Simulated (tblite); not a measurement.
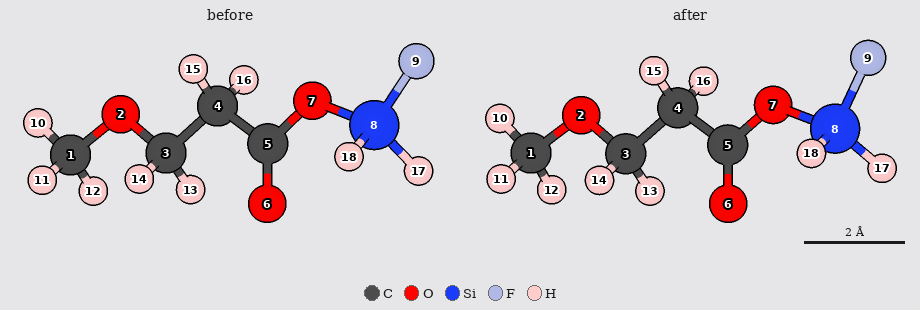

The structure of C₄H₉FO₃Si before (left) and after (right) a relaxation, at one scale.

Style: ball-and-stick. Shown at a tilt.

Computed with tblite 0.8.0, GFN2-xTB geometry optimisation, gas phase. 

Summarise the run.

Answer. F9 moves most after the best rigid fit: 0.22 Å. Largest moves by element: F 0.22 Å, H 0.10 Å, O 0.09 Å, Si 0.08 Å, C 0.04 Å. Among the contacts that change: Si8–H17 1.486 → 1.448 Å, C1–O2 1.437 → 1.404 Å, C5–O6 1.226 → 1.201 Å, C5–O7 1.355 → 1.330 Å. Among the angles between lasting bonds that change: O7–Si8–F9 108.1° → 98.8°, H17–Si8–H18 110.9° → 118.5°, O6–C5–O7 125.5° → 122.2°. Over 52 geometry steps the energy falls by 19.9 kJ/mol.

Run time: the GFN2-xTB geometry optimisation behind this (18 atoms in its input) took 0.64 s of wall time on one thread of Arm Neoverse N1, with a peak memory of 0.18 GiB. The host was shared with other jobs.
